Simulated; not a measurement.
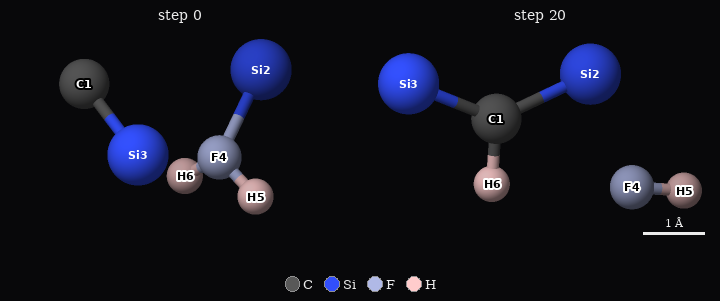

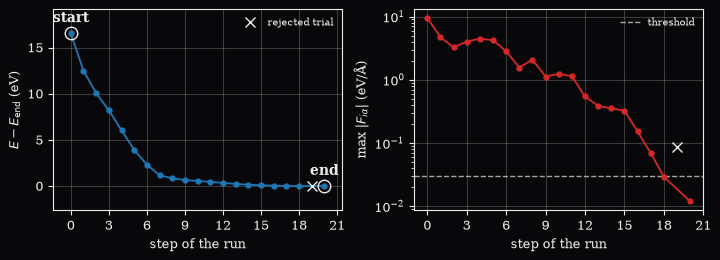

First and last geometry of a relaxation of CH₂FSi₂ (charge +1), with the history of the run. A ball-and-stick model, seen at a tilt.



Theory: RKS PBE-D4/def2-SVP.

Input
```yaml
crystal:
  periodic: [false, false, false]
  atoms:
    - {symbol: C, position_ang: [0.297040, -2.104238, 0.103652]}
    - {symbol: Si, position_ang: [-0.059371, 0.782979, 1.669689]}
    - {symbol: Si, position_ang: [0.849541, -0.992288, -0.897693]}
    - {symbol: F, position_ang: [-0.116063, 0.579500, -0.027215]}
    - {symbol: H, position_ang: [0.117910, 1.314369, -0.510252]}
    - {symbol: H, position_ang: [-0.956879, 0.316763, -0.255462]}
basis:
  gaussian: {orbitals: def2-SVP}
total_charge: 1
hamiltonian: {xc: pbe, dispersion: d4}
relax: {f_tol: 0.03, max_steps: 250}
```

Run as
```bash
dft run in.yaml --threads 2 --pin off --events-out ev --progress --plain --max-ram 4352MiB
```

### What do the curves and the structures tell?

It converged. Over 19 accepted moves (20 points after the start) the energy falls by 16.550 eV. Largest force component: 9.5 eV/Å at the start, 0.012 eV/Å at the end. The line search rejected the trial step at point 19 of the run, counted from 0. The forces were under the threshold at step 18 (counted from 0), but the run went on from there. The largest move after the best rigid fit is that of Si3, 1.90 Å. Largest moves by element: Si 1.90 Å, H 1.64 Å, F 1.16 Å, C 1.06 Å. Some distances before and after: Si3–F4 2.040 → 4.606 Å, F4–H6 0.910 → 2.550 Å, C1–H6 2.750 → 1.119 Å, C1–Si2 3.304 → 1.794 Å. New bonds form: C1–H6 (2.75 → 1.12 Å), C1–Si2 (3.30 → 1.79 Å). Bonds break: F4–H6 (0.91 → 2.55 Å). Cost: 28 s on 2 threads of Arm Neoverse V2, with other jobs on the host.
